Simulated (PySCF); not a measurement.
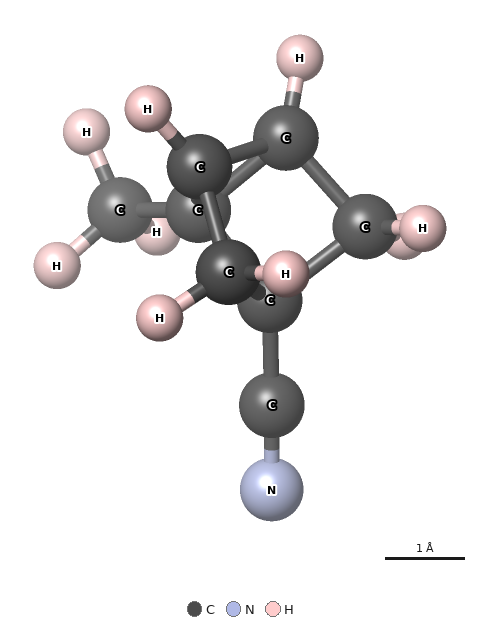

**Figure 1.** The structure (ball-and-stick view, seen at a tilt).

**NMR shielding calculation, with input and output: C₈H₉N**

The run: NMR shielding calculation of C₈H₉N. Method and program: GIAO PBE0/6-31G NMR shielding, non-relativistic, gas phase (PySCF 2.14.0).

The geometry comes from this level: GFN2-xTB. Figures and captions count atoms from 1; the log counts them from 0 in places.

## The input
```
{"job": {"kind": "nmr", "xc": "PBE0", "basis": "6-31G", "pop": false}, "charge": 0, "multiplicity": 1}
C     -2.025778     0.405855     0.493122
C     -0.563453     0.353256     0.232615
C      0.427124     1.300825    -0.380806
C      0.918305     0.257373    -1.362201
C      0.349396    -0.780259    -0.370207
C     -0.105323    -2.050615    -0.804186
N     -0.506106    -3.068436    -1.145942
C      1.280603    -0.628617     0.852194
C      0.656084     0.740897     1.018668
H     -2.290359     1.370992     0.922502
H     -2.319810    -0.379221     1.189661
H     -2.585404     0.269741    -0.432198
H      0.315347     2.355201    -0.566958
H      1.989014     0.196764    -1.560389
H      0.367732     0.282056    -2.300901
H      2.350982    -0.688481     0.651836
H      1.016211    -1.304210     1.663737
H      0.716675     1.373195     1.887795
```

The first line tells a small driver script what to run in PySCF; the rest is the geometry in Å.

Machine: 1 CPU thread, shared host.

Command:
```bash
OMP_NUM_THREADS=1 python <driver script> task.json out
```

## Log
```
coarse grid: 15336 points
cycle   1  E = -364.3922762496  dE =  1.858e+00  |g| = 4.716e-01  |ddm| = 4.626e+00
cycle   2  E = -364.2668577434  dE =  1.254e-01  |g| = 9.038e-01  |ddm| = 1.617e+00
cycle   3  E = -364.4448929353  dE = -1.780e-01  |g| = 1.578e-01  |ddm| = 1.112e+00
cycle   4  E = -364.4508263107  dE = -5.933e-03  |g| = 3.484e-02  |ddm| = 2.510e-01
cycle   5  E = -364.4511095800  dE = -2.833e-04  |g| = 9.422e-03  |ddm| = 8.141e-02
cycle   6  E = -364.4511343255  dE = -2.475e-05  |g| = 1.818e-03  |ddm| = 1.837e-02
cycle   7  E = -364.4511350886  dE = -7.631e-07  |g| = 5.109e-04  |ddm| = 2.616e-03
final grid: 149008 points
cycle   8  E = -364.3741413674  dE = -3.037e-05  |g| = 7.238e-03  |ddm| = 5.462e-02
cycle   9  E = -364.3741392874  dE =  2.080e-06  |g| = 7.800e-03  |ddm| = 2.652e-02
cycle  10  E = -364.3741558763  dE = -1.659e-05  |g| = 1.101e-03  |ddm| = 1.643e-02
cycle  11  E = -364.3741561183  dE = -2.420e-07  |g| = 4.724e-04  |ddm| = 1.831e-03
cycle  12  E = -364.3741561653  dE = -4.700e-08  |g| = 9.126e-05  |ddm| = 5.497e-04
cycle  13  E = -364.3741561672  dE = -1.891e-09  |g| = 2.800e-05  |ddm| = 1.208e-04
cycle  14  E = -364.3741561674  dE = -1.916e-10  |g| = 5.334e-06  |ddm| = 3.885e-05
```

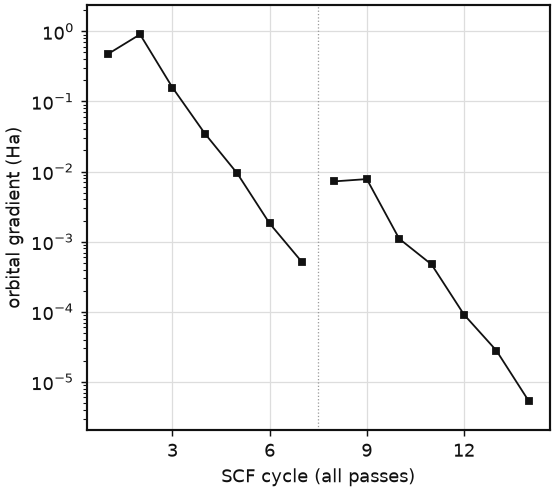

**Figure 2.** Convergence of the self-consistent field: orbital gradient against the SCF cycle. The dotted line marks the change from a coarse to the final integration grid. The first 7 cycles use a coarse grid, the final grid takes over at cycle 8, and the field converges after 14 cycles in all.

```
converged SCF energy = -364.3741561674

GIAO shielding tensors (ppm)
atom      isotropic    diamagn.    paramagn.     s11        s22        s33       span
  0 C      190.049     245.787     -55.737    181.137    186.647    202.363     21.226
  1 C      151.432     243.984     -92.552    110.202    133.720    210.375    100.173
  2 C      179.383     255.863     -76.480    155.588    165.569    216.991     61.403
  3 C      161.619     243.927     -82.308    144.175    163.473    177.208     33.033
  4 C      168.140     253.847     -85.708    147.064    173.996    183.358     36.294
  5 C       85.577     260.506    -174.929    -25.939    -14.915    297.585    323.524
  6 N       -2.600     339.566    -342.167   -149.739   -140.381    282.319    432.059
  7 C      161.612     243.920     -82.308    144.168    163.463    177.204     33.036
  8 C      179.383     255.848     -76.465    155.596    165.556    216.996     61.400
  9 H       32.253      29.611       2.642     27.182     29.613     39.964     12.782
 10 H       31.070      29.750       1.320     26.189     29.471     37.548     11.359
 11 H       31.070      29.750       1.320     26.190     29.471     37.549     11.359
 12 H       31.476      32.124      -0.648     26.623     27.670     40.134     13.510
 13 H       30.574      29.252       1.322     26.155     27.035     38.531     12.375
 14 H       30.011      30.166      -0.155     27.358     27.758     34.916      7.557
 15 H       30.573      29.250       1.322     26.154     27.034     38.529     12.375
 16 H       30.010      30.163      -0.153     27.358     27.758     34.915      7.557
 17 H       31.477      32.122      -0.645     26.625     27.671     40.135     13.511
```

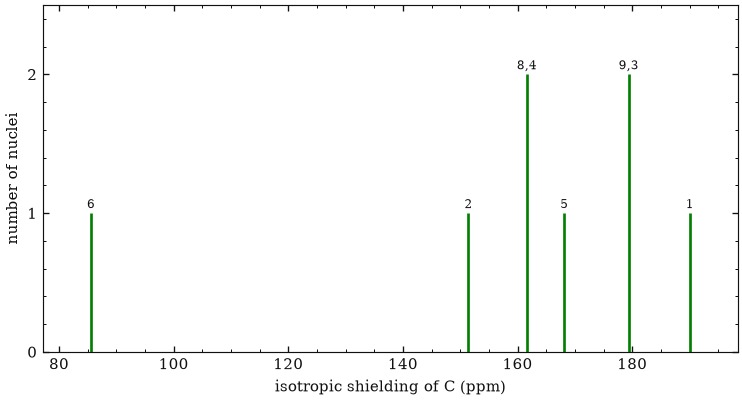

**Figure 3.** Isotropic shieldings of the carbon nuclei in this fixed geometry, labelled by atom number; shielding grows to the right, so chemical shift grows to the left. The least shielded is C6 (85.6 ppm), the most shielded C1 (190.0 ppm).

## Results in brief

| quantity | value |
| --- | --- |
| outcome | converged |
| total energy | −364.374156 hartree |
| HOMO | −7.32 eV |
| LUMO | 0.82 eV |
| dipole moment | 4.26 D |
| isotropic shielding, C | 85.6 to 190.0 ppm |
| isotropic shielding, N | −2.6 ppm |
| isotropic shielding, H | 30.0 to 32.3 ppm |
| wall time | 12 s |
| peak memory | 0.64 GiB |

## Notes

Settings chosen away from the usual ones: PBE0/6-31G.

Hardware: one thread of Arm Neoverse V1. The machine was shared with other jobs.
